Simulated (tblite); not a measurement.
**Molecular dynamics of C4H10O2 (part 1 of 2)**

C4H10O2 (1,3-butanediol), computed with GFN2-xTB Langevin dynamics, gas phase (tblite 0.8.0).

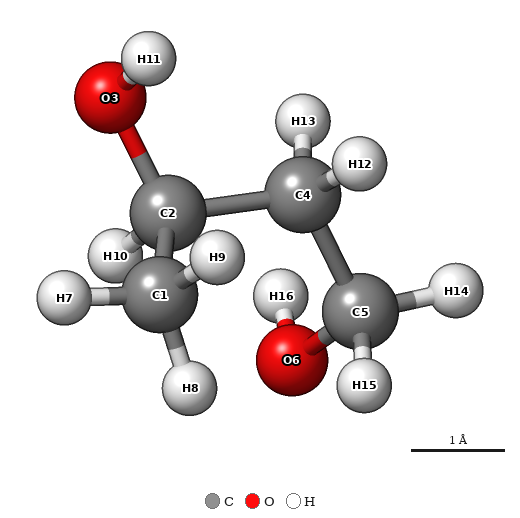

Fig. 1: The input geometry (ball-and-stick view, seen at a tilt; atoms are numbered from 1 in the order of the input). Bond lengths as drawn: C–C 1.53 to 1.54 Å, C–H 1.09 to 1.10 Å, C–O 1.41 Å and H–O 0.96 Å.

## Input file
```
{"job": {"dt": 1.5, "steps": 5000, "equilibration": 400, "friction": 0.005, "h_mass": 4.0, "temperature": 300, "xc": "GFN2-xTB", "basis": "xTB", "kind": "md"}, "charge": 0, "multiplicity": 1}
C     -1.686248    -0.339909     0.436899
C     -0.588085    -0.540732    -0.605056
O     -1.092969    -0.380463    -1.915555
C      0.607466     0.398573    -0.375595
C      1.432471     0.034793     0.859886
O      1.905799    -1.288932     0.838877
H     -2.546945    -0.952627     0.179401
H     -1.335369    -0.634049     1.420846
H     -1.996683     0.704146     0.469216
H     -0.237246    -1.577483    -0.568684
H     -1.490320     0.495663    -1.982909
H      0.256656     1.428671    -0.274359
H      1.247160     0.345255    -1.262024
H      2.272416     0.741044     0.948695
H      0.827287     0.111770     1.765196
H      2.394215    -1.428805     0.019524
```

The first line tells a small driver script what to run in tblite; the rest is the geometry in Å.

Hardware: 1 CPU thread, shared host.

Launched with:
```bash
OMP_NUM_THREADS=1 python <driver script> task.json out
```

## Output
```
t/fs     T/K   E - E0/eV
     0.0    296.9    -0.0000
   337.5    235.6     0.3376
   675.0    199.8     0.6313
  1012.5    198.5     0.5534
  1350.0    358.3     0.6130
  1687.5    401.5     0.5855
  2025.0    274.8     0.4679
  2362.5    378.4     0.3704
  2700.0    364.9     0.2629
  3037.5    248.8     0.5121
  3375.0    397.2     0.5118
  3712.5    266.9     0.5545
  4050.0    276.2     0.3085
  4387.5    611.8     0.4870
  4725.0    378.5     0.7035
  5062.5    235.8     0.6169
  5400.0    285.7     0.3038
  5737.5    407.2     0.4420
  6075.0    295.1     0.4638
  6412.5    274.5     0.2954
  6750.0    385.3     0.5079
  7087.5    297.6     0.4308
  7425.0    240.0     0.7335
  7762.5    270.6     0.4552
  8100.0    417.4     0.4639
```

## Trajectory as extended XYZ (Å, eV, eV/Å), 25 frames, from step=0 to step=5400
```
16
Properties=species:S:1:pos:R:3:forces:R:3 step=0 time_fs=0.0 energy=-592.81239 temperature=296.9
C    -1.6862   -0.3399    0.4369    0.0000   0.0000   0.0010
C    -0.5881   -0.5407   -0.6051    0.0020   0.0000   0.0010
O    -1.0930   -0.3805   -1.9156    0.0000  -0.0020   0.0010
C     0.6075    0.3986   -0.3756   -0.0020   0.0010   0.0010
C     1.4325    0.0348    0.8599   -0.0010  -0.0010  -0.0010
O     1.9058   -1.2889    0.8389    0.0010   0.0000  -0.0030
H    -2.5469   -0.9526    0.1794    0.0000   0.0010   0.0000
H    -1.3354   -0.6340    1.4208    0.0020   0.0020   0.0010
H    -1.9967    0.7041    0.4692   -0.0020   0.0000  -0.0010
H    -0.2372   -1.5775   -0.5687    0.0000   0.0010   0.0000
H    -1.4903    0.4957   -1.9829    0.0020  -0.0010  -0.0020
H     0.2567    1.4287   -0.2744   -0.0010   0.0000   0.0010
H     1.2472    0.3453   -1.2620   -0.0020   0.0010   0.0020
H     2.2724    0.7410    0.9487   -0.0010  -0.0020   0.0020
H     0.8273    0.1118    1.7652    0.0000   0.0010   0.0000
H     2.3942   -1.4288    0.0195    0.0010  -0.0010  -0.0020
16
Properties=species:S:1:pos:R:3:forces:R:3 step=225 time_fs=337.5 energy=-592.47474 temperature=235.6
C    -1.1756   -0.4045    0.1016   -0.2730   0.8200   0.6900
C    -0.1714   -1.0054   -0.8496   -0.1300  -0.0340  -0.7290
O    -0.7218   -1.0063   -2.1874    0.0080  -0.1050   0.6990
C     1.0591   -0.1138   -0.9589    0.1070  -0.2000  -0.6830
C     2.0578   -0.1823    0.1897   -0.7190   0.4010  -0.1080
O     2.2136   -1.4427    0.7235    0.0340  -0.8110   1.0420
H    -2.0912   -0.9475    0.1460   -0.6680  -0.7260  -0.0990
H    -0.8443   -0.3027    1.1287    0.5080  -0.3460   0.0900
H    -1.4596    0.6189   -0.1688    0.2460  -0.1050  -0.4240
H     0.0899   -2.0660   -0.6125   -0.0930   0.6380   0.1890
H    -1.6685   -1.1224   -2.0679   -0.0910  -0.0670  -0.2700
H     0.7103    0.9181   -0.9977    0.0850   0.0070  -0.4090
H     1.5243   -0.4061   -1.9214   -0.0380   0.3260   0.4250
H     2.9737    0.2453   -0.1803    0.7390   0.2410   0.0300
H     1.6726    0.4447    1.0062    0.1710  -0.1550   0.0260
H     2.7668   -2.0322    0.2105    0.1140   0.1160  -0.4690
16
Properties=species:S:1:pos:R:3:forces:R:3 step=450 time_fs=675.0 energy=-592.18106 temperature=199.8
C    -0.8344   -0.2919   -1.1125    1.3260   1.0710  -0.0670
C     0.1034   -1.3150   -1.6927    0.3270  -1.8120  -0.0870
O    -0.2780   -1.5739   -3.0282    1.3000   0.3970  -0.5340
C     1.5407   -0.8055   -1.9224   -0.0560  -1.0810   2.1980
C     2.2304   -0.5581   -0.5624    0.0470  -0.3350   0.8920
O     2.0152   -1.5799    0.4618   -0.1660   1.3090  -1.0940
H    -1.7525   -0.6511   -0.7550   -1.1860  -0.6760   0.0340
H    -0.3825    0.2381   -0.2894    0.2710   0.0420   0.4010
H    -0.9365    0.4374   -1.9093   -0.5320   0.1940  -0.0520
H     0.1443   -2.2910   -1.0941   -0.2960   0.9670  -0.5140
H    -1.0656   -2.0557   -3.1359   -1.5310  -0.8240   0.2310
H     1.3493    0.0805   -2.4503    0.5900   1.2450  -0.7770
H     2.0772   -1.5451   -2.5016    0.0520  -0.0250  -0.2520
H     3.3214   -0.4128   -0.5553   -0.1690   0.0190  -0.7100
H     1.7895    0.3395   -0.1616   -0.0800   0.4200   0.4230
H     2.0506   -2.3848   -0.0333    0.1030  -0.9100  -0.0890
16
Properties=species:S:1:pos:R:3:forces:R:3 step=675 time_fs=1012.5 energy=-592.25896 temperature=198.5
C    -1.1576    0.0729   -2.8202    1.2700   0.2470   1.8710
C    -0.2734   -1.0290   -2.1612   -0.3260   0.4740   0.8620
O    -0.1544   -2.1802   -2.9687   -1.0740  -0.2830  -0.0670
C     1.1958   -0.6189   -1.9301    0.9140  -0.8380  -0.6950
C     1.4223   -0.1075   -0.5441   -0.4190  -0.4360   1.9650
O     0.9645   -0.9683    0.5136   -0.3590  -0.8380  -0.4440
H    -2.1747   -0.1877   -2.6371   -0.7230   0.1740   0.0050
H    -0.9021    1.0887   -2.4120   -0.4110  -1.0730  -0.1450
H    -0.9411    0.0909   -3.8409    0.1960   0.0260  -1.6190
H    -0.7629   -1.2809   -1.1158    0.8290   0.2120  -1.5830
H    -1.0414   -2.5297   -3.1979    0.5540   0.3000   0.1620
H     1.6328    0.1467   -2.6187   -0.7900  -0.6090   0.2030
H     1.7835   -1.5901   -2.1278   -0.5910   1.2950   0.4370
H     2.4596    0.0340   -0.2645    0.5610   0.4580  -0.6000
H     0.8391    0.7888   -0.3116    0.2250   0.2750  -0.4390
H     1.0085   -1.9042    0.2314    0.1460   0.6180   0.0880
16
Properties=species:S:1:pos:R:3:forces:R:3 step=900 time_fs=1350.0 energy=-592.19936 temperature=358.3
C    -0.3141    0.0335   -3.2888    0.5660  -0.0580   1.4210
C    -0.2468   -1.0224   -2.1939    0.1630  -0.9520   0.1520
O    -0.4853   -2.3944   -2.6190    0.4690   0.7810   0.0050
C     1.1815   -1.0360   -1.5813    0.7770  -0.3800  -0.0520
C     1.2267   -0.9322   -0.0684   -3.3370   0.1760  -0.0660
O     0.4289   -2.0303    0.4687    0.6880   0.9780  -0.6090
H    -1.2749    0.3832   -3.4774   -1.8810   0.3930  -0.1860
H     0.2565    0.8709   -2.9299    0.2220   0.4830   0.0480
H     0.0889   -0.2724   -4.1990    0.8870  -0.7840  -1.3810
H    -1.0524   -0.8661   -1.4569    0.4310   0.4600   0.1800
H    -1.0838   -2.3853   -3.3614   -0.2850  -0.0130  -0.2480
H     1.8496   -0.2762   -2.0183   -0.3890  -0.2070   0.0330
H     1.6031   -2.0261   -1.8172    0.0300   0.2260  -0.2510
H     2.1415   -0.9516    0.4174    2.0300  -0.2110   0.4020
H     0.7522    0.0444    0.2055   -0.0330  -0.5680   0.1350
H     0.2781   -2.5534   -0.3288   -0.3380  -0.3230   0.4170
16
Properties=species:S:1:pos:R:3:forces:R:3 step=1125 time_fs=1687.5 energy=-592.22692 temperature=401.5
C     0.8679   -0.1816   -3.4343   -2.0320  -0.2170  -0.8790
C     0.5927   -1.0608   -2.2530    0.0090  -1.8700   0.2780
O    -0.2670   -2.2061   -2.4760   -0.0820   1.0030  -0.2410
C     1.8700   -1.7177   -1.7739    0.5530   0.3560   1.5520
C     1.8213   -1.7885   -0.2008    1.7420  -1.6810  -1.9240
O     0.5902   -2.0791    0.2681   -1.9060  -0.1310   0.9740
H    -0.0188    0.4807   -3.5234    0.5870  -0.0730  -0.3370
H     1.7298    0.3947   -3.1946    0.5000   0.4160  -0.4200
H     0.9252   -0.7942   -4.3595    0.3980   0.5820   0.5620
H     0.2332   -0.4654   -1.4249   -0.6000   0.3150   0.2480
H    -1.0121   -1.9383   -3.0237   -0.0850   0.0250   0.0540
H     2.6713   -1.0493   -2.0788    0.5040  -0.5500   0.0880
H     1.9623   -2.7243   -2.1375    0.1270  -0.2150  -0.5120
H     2.5703   -2.5203    0.1977   -0.1770  -0.0460  -0.4630
H     2.1861   -0.8664    0.1169    0.0220   1.8890   1.0360
H     0.1048   -2.6976   -0.3072    0.4390   0.1980  -0.0160
16
Properties=species:S:1:pos:R:3:forces:R:3 step=1350 time_fs=2025.0 energy=-592.34448 temperature=274.8
C     1.0169   -0.4204   -3.2861   -2.2330   0.6250   0.8830
C     1.0564   -1.0421   -1.8682    1.5220   0.0360  -0.9270
O    -0.0253   -1.8528   -1.5651   -0.8530  -1.1500  -0.0240
C     2.4582   -1.7777   -1.7336   -1.1710   0.9910  -0.1120
C     2.5002   -2.5838   -0.4569   -0.5140  -0.1410   0.3600
O     1.8112   -3.7807   -0.5828   -0.9200  -0.4260  -0.0280
H     0.2031    0.4170   -3.3363    1.2070  -1.6000  -0.0790
H     1.9483    0.0386   -3.5006    0.6700   0.2120  -0.2900
H     0.7874   -1.2543   -3.9455   -0.0300   0.4230  -0.2970
H     1.0859   -0.2839   -1.1256    0.1450   1.1810   0.7490
H    -0.7890   -1.3649   -1.2206    0.4130   0.0560  -0.2710
H     3.1269   -0.9546   -1.5499    0.6170   0.3430  -0.4010
H     2.7342   -2.3068   -2.6612   -0.2280  -0.0380   0.6770
H     3.5162   -2.8655   -0.2225    0.3910   0.0860   0.2830
H     2.0285   -1.9872    0.3804    0.6600  -0.2280  -0.5070
H     0.9038   -3.5126   -0.8351    0.3250  -0.3700  -0.0160
16
Properties=species:S:1:pos:R:3:forces:R:3 step=1575 time_fs=2362.5 energy=-592.44202 temperature=378.4
C     1.3545    0.5456   -2.0704    1.7190   1.7020   0.7190
C     1.4371   -0.8965   -1.7304   -0.4900  -0.5300  -0.6470
O     0.3554   -1.5545   -2.3644   -0.8710  -0.3000   1.4560
C     2.7573   -1.5162   -2.1049    0.6940  -1.0100  -0.8360
C     3.0261   -2.8235   -1.3462   -0.5110   0.0260  -0.2250
O     1.9638   -3.7368   -1.3530    0.4570  -1.1200  -0.8210
H     0.4416    1.0229   -1.8293   -1.1370  -0.0090   0.1280
H     2.1099    1.1110   -1.4969   -0.0550  -0.2230   0.0180
H     1.6043    0.7441   -3.0813   -0.0210  -0.0340  -1.1470
H     1.3122   -1.0031   -0.6622   -0.3340  -0.1930   0.5230
H     0.5641   -1.8503   -3.2321    0.5190  -0.1430  -0.9800
H     3.5682   -0.8653   -1.8632    0.5370   0.6580   0.2100
H     2.8589   -1.7304   -3.2031   -0.4530   0.2260   0.7350
H     3.9316   -3.2798   -1.7163    0.0570  -0.5840  -0.7010
H     3.2573   -2.6821   -0.3228    0.2280   0.9830   1.4900
H     1.1320   -3.3279   -1.1342   -0.3390   0.5500   0.0750
16
Properties=species:S:1:pos:R:3:forces:R:3 step=1800 time_fs=2700.0 energy=-592.54952 temperature=364.9
C     1.6528    1.1446   -1.6740    2.5380  -0.6880  -0.3270
C     1.4591   -0.3471   -1.2727    0.2170   1.1490  -0.3890
O     0.2726   -0.8490   -1.8355   -0.2420  -0.2680   0.1970
C     2.6630   -1.1665   -1.6673    1.6730   0.5470  -0.0890
C     2.6803   -2.5733   -1.1615   -0.2800  -1.4760   0.2280
O     1.6320   -3.3692   -1.6918   -0.8950   1.1170   0.8010
H     0.7968    1.6458   -1.3774   -1.5820   1.0700   0.2800
H     2.5257    1.5930   -1.0760   -1.0870  -0.6940  -1.0910
H     1.8251    1.2631   -2.7856   -0.0860  -0.1260   1.3070
H     1.3134   -0.3478   -0.2062   -0.1920  -0.2260   0.6250
H     0.3805   -0.9234   -2.7892    0.0490   0.0580  -0.1090
H     3.6229   -0.7337   -1.2655   -0.9270   0.0950  -0.5450
H     2.6764   -1.1709   -2.7466    0.3520   0.0130  -0.5300
H     3.5815   -3.1640   -1.3757    0.0720   0.4920  -0.3160
H     2.6386   -2.5071   -0.0745   -0.3060  -0.2420   0.4830
H     0.8140   -2.8480   -1.4496    0.6980  -0.8210  -0.5260
16
Properties=species:S:1:pos:R:3:forces:R:3 step=2025 time_fs=3037.5 energy=-592.30033 temperature=248.8
C     1.3641    1.4096   -2.1985   -1.8640  -0.2950  -0.2470
C     1.5431    0.2613   -1.2323   -1.3690  -2.3720  -0.0310
O     0.2328   -0.4547   -1.1248    1.2070   0.7350   0.2830
C     2.5878   -0.8358   -1.7023   -1.0360   0.1400   0.2010
C     2.4720   -2.2265   -0.9350    2.2980   1.3480  -1.4370
O     1.4642   -3.0594   -1.2797   -2.7170  -0.4040   0.1410
H     0.4783    2.0693   -1.9803    0.8710  -0.6990   0.3000
H     2.2327    1.9788   -2.1851    1.4050   1.1020  -0.2220
H     1.1517    1.0286   -3.2039    0.3250  -0.0270   0.1010
H     1.7837    0.5780   -0.1978   -0.2680  -0.1110  -0.5520
H    -0.0195   -0.7864   -1.9977    0.2630   0.2290   0.0800
H     3.5999   -0.4473   -1.5628   -0.1750  -0.0950  -0.0150
H     2.4343   -1.0767   -2.7730    0.0190   0.3220   0.4500
H     3.3824   -2.7548   -1.3483   -0.5340   0.2050   0.6920
H     2.6146   -2.0420    0.1169   -0.1990  -0.0550   0.6240
H     0.5430   -2.7816   -0.9494    1.7740  -0.0240  -0.3670
16
Properties=species:S:1:pos:R:3:forces:R:3 step=2250 time_fs=3375.0 energy=-592.30060 temperature=397.2
C     2.1990    1.8166   -2.1804   -0.3550  -1.1190   0.0710
C     1.8775    0.5779   -1.2870    0.6570   2.5650  -1.1350
O     0.4968    0.4292   -1.2614   -0.7110  -0.8160  -0.5790
C     2.7397   -0.5471   -1.8149   -0.7030  -1.3620   1.1270
C     2.8522   -1.6173   -0.7082   -0.7900   1.0350   0.6050
O     1.5373   -2.1090   -0.4446    2.0190  -1.9830   0.3430
H     1.6607    2.6924   -1.9416   -0.7080   0.8200   0.6980
H     3.2329    2.0497   -2.1543    0.8610   0.0640  -0.1480
H     1.8673    1.5304   -3.1598    0.2270  -0.0150  -0.8220
H     2.0896    0.8704   -0.2884    0.6370  -0.1180   1.1910
H     0.1787    0.4686   -2.1800   -0.0660  -0.1450   0.3150
H     3.7411   -0.3248   -2.0514    1.0370   1.0560  -0.3230
H     2.2798   -0.9455   -2.7086   -0.2460  -0.3840  -0.1890
H     3.4982   -2.4282   -1.0239   -0.2470  -0.4160  -0.0240
H     3.3893   -1.1339    0.2154   -1.1270  -0.6540  -1.1090
H     0.8543   -1.4706   -0.3925   -0.4840   1.4730  -0.0190
16
Properties=species:S:1:pos:R:3:forces:R:3 step=2475 time_fs=3712.5 energy=-592.25791 temperature=266.9
C     2.5514    0.9601   -2.8170    1.6580  -0.3710   0.3700
C     2.4196    0.2757   -1.4612    0.4090   0.0890   1.0380
O     1.1903    0.7454   -0.9090   -0.0210  -0.2820   0.0820
C     2.4437   -1.2858   -1.5591    0.7240   0.6010   0.6110
C     2.0980   -1.8642   -0.1896   -0.4740   0.6340  -0.1530
O     0.7306   -1.7843   -0.0082   -2.1390   1.0260   1.4680
H     2.8655    1.9524   -2.6006   -0.2170   1.1300  -0.0560
H     3.3590    0.5818   -3.4541   -0.3540  -0.4350   0.1530
H     1.6126    0.9332   -3.3139   -0.5450   0.0010  -0.5360
H     3.1820    0.6880   -0.6408   -1.0750  -1.0150  -1.7700
H     0.4605    0.5543   -1.5231    0.3280  -0.0540   0.1890
H     3.4282   -1.7271   -1.7888   -0.2630   0.6910  -0.4160
H     1.6837   -1.6357   -2.2674    0.2570   0.1520   0.0580
H     2.2228   -2.9132   -0.1933    0.8470  -1.3650  -0.0270
H     2.6534   -1.4062    0.6311    0.1610   0.0710  -0.0940
H     0.4321   -0.9810    0.5084    0.7070  -0.8740  -0.9140
16
Properties=species:S:1:pos:R:3:forces:R:3 step=2700 time_fs=4050.0 energy=-592.50388 temperature=276.2
C     2.5128    0.0154   -3.9033   -1.0650   1.4660   1.1820
C     2.3659   -0.2638   -2.3654   -0.8740  -0.8220  -0.6970
O     1.1940    0.3582   -1.8298    0.3230  -0.1580  -0.2540
C     2.2669   -1.8024   -2.1072    0.2010   0.4650  -1.2440
C     2.3270   -2.2146   -0.6500    1.4020  -0.2450  -0.2230
O     1.4842   -1.4895    0.1432   -1.3460   0.4680   0.9890
H     2.0236    1.0036   -4.0886    0.6620  -0.5190   0.1660
H     3.5296    0.0384   -4.1872    1.0340   0.2420  -0.0950
H     2.0302   -0.6444   -4.5783   -0.6550  -1.0070  -0.0750
H     3.1758    0.2116   -1.8316    0.4440   0.0050   0.0780
H     0.4701   -0.2621   -1.9797   -0.1920   0.2380  -0.0700
H     3.0486   -2.2809   -2.7286   -0.3140   0.0100   0.5040
H     1.2816   -2.1054   -2.5132    0.3590  -0.0160   0.0750
H     2.1485   -3.2800   -0.5396   -0.7350  -0.2820  -0.0710
H     3.3360   -2.1359   -0.2319    0.6590   0.4320  -0.2540
H     1.4895   -0.5499   -0.1196    0.0980  -0.2770  -0.0100
```

Time and hardware: the tblite run behind this (16 atoms in its input) took 25 s (wall time) on one thread of AMD EPYC 7B13, with a peak memory of 0.4 GiB. The machine was shared with other jobs, which can slow a run.
